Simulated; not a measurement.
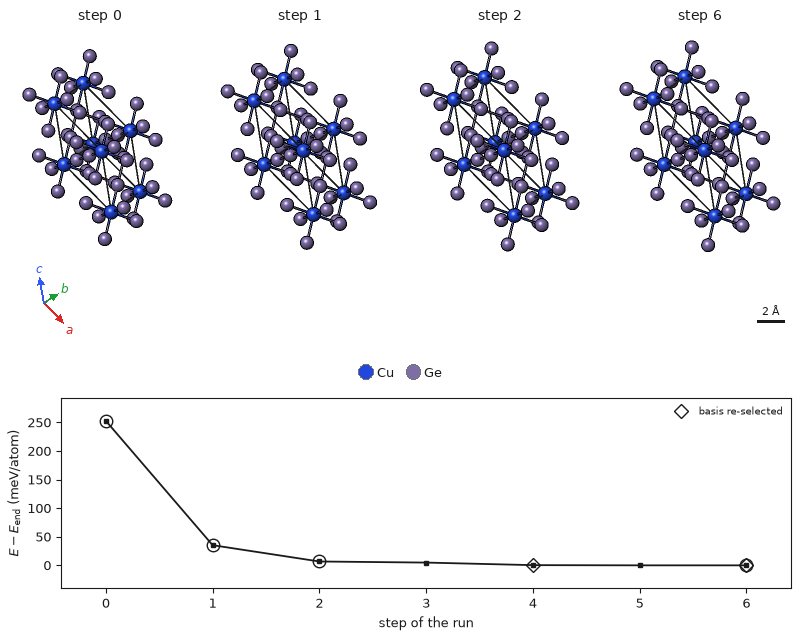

Frames of a relaxation of solid CuGe₆ (a generated structure, set up in Im-3m) (coarse preliminary run), marked on the history of the run. A ball-and-stick model of the cell of the calculation, seen slightly off an axis.

All numbers below come from DFT PBE, scalar-relativistic, plane waves, PAW.

Input
```yaml
crystal:
  lattice:
    - [-3.28037107, 3.28037107, 3.28037107]
    - [3.28037107, -3.28037107, 3.28037107]
    - [3.28037107, 3.28037107, -3.28037107]
  atoms:
    - { symbol: Cu, position: [0.0, 0.0, 0.0] }
    - { symbol: Ge, position: [0.0, 0.66741871, 0.66741871] }
    - { symbol: Ge, position: [0.0, 0.33258129, 0.33258129] }
    - { symbol: Ge, position: [0.66741871, 0.0, 0.66741871] }
    - { symbol: Ge, position: [0.33258129, 0.0, 0.33258129] }
    - { symbol: Ge, position: [0.66741871, 0.66741871, 0.0] }
    - { symbol: Ge, position: [0.33258129, 0.33258129, 0.0] }
basis:
  ecutwfc: 420
kpoints:
  mp_grid: { grid: [4, 4, 4] }
hamiltonian:
  xc: pbe
scf:
  occupations: { method: gaussian, width: 0.1 }
  lower_state_search: "off"
output:
  forces: true
  stress: true
  eigenvalues: true
relax:
  adjacent_minimum: "off"
  f_tol: 0.04
  max_steps: 70
  cell: { stress_tol: 0.4 }
```

Launched with:
```bash
dft run input.yaml --threads 1 --pin off --max-ram 2048MiB --backend cpu --events-out ev --progress --plain --runs-dir out
```

**Describe the path.**

The largest moves relative to the cell, 0.008 Å, are those of Ge2, Ge3, Ge4, Ge5, Ge6 and Ge7. Ge4 goes along [−1 0 −1]. Cu stays in place. The drawn cell changes as follows: a = b = c 5.682 → 6.138 Å (+8.0 %); the volume changes by +26.0 %. Near-neighbour distances that change, for instance: Cu1–Ge2 2.182 → 2.365 Å, Ge2–Ge3 2.197 → 2.357 Å. The space group stays Im-3m (No. 229). After 4 accepted moves (6 points after the start) the energy has fallen by 253 meV per atom. The largest force component goes from 0.14 to 0.003 eV/Å. Pressure: 18.79 GPa at the start and 0.06 GPa at the end. The SCF was repeated twice at an unchanged geometry on a basis and grid sized afresh for the cell, which shifted the energy by 4.5 meV per atom at most. The run took 45 s on 1 thread of Arm Neoverse V1 (shared host), peak memory 0.47 GiB. Energy changes below include the shifts from bases selected anew. From step 0 to 1: volume +15.3 %, energy −218 meV per atom. From step 1 to 2: volume +6.3 %, energy −28.6 meV per atom. From step 2 to 6: volume +2.8 %, energy −6.8 meV per atom.

```json
{"step": "0", "E − E(0), meV/atom": "0.00", "largest force component, eV/Å": "0.1365", "pressure, GPa": "18.79", "volume, Å³/atom": "20.171", "note": ""}
{"step": "1", "E − E(0), meV/atom": "-217.53", "largest force component, eV/Å": "0.1491", "pressure, GPa": "5.23", "volume, Å³/atom": "23.267", "note": ""}
{"step": "2", "E − E(0), meV/atom": "-246.09", "largest force component, eV/Å": "0.0732", "pressure, GPa": "1.20", "volume, Å³/atom": "24.729", "note": ""}
{"step": "3", "E − E(0), meV/atom": "-247.98", "largest force component, eV/Å": "0.0298", "pressure, GPa": "0.10", "volume, Å³/atom": "25.204", "note": ""}
{"step": "4", "E − E(0), meV/atom": "-252.46", "largest force component, eV/Å": "0.0287", "pressure, GPa": "0.49", "volume, Å³/atom": "25.204", "note": "same geometry, new basis"}
{"step": "5", "E − E(0), meV/atom": "-252.82", "largest force component, eV/Å": "0.0030", "pressure, GPa": "0.07", "volume, Å³/atom": "25.425", "note": ""}
{"step": "6", "E − E(0), meV/atom": "-252.84", "largest force component, eV/Å": "0.0030", "pressure, GPa": "0.06", "volume, Å³/atom": "25.425", "note": "same geometry, new basis"}
```
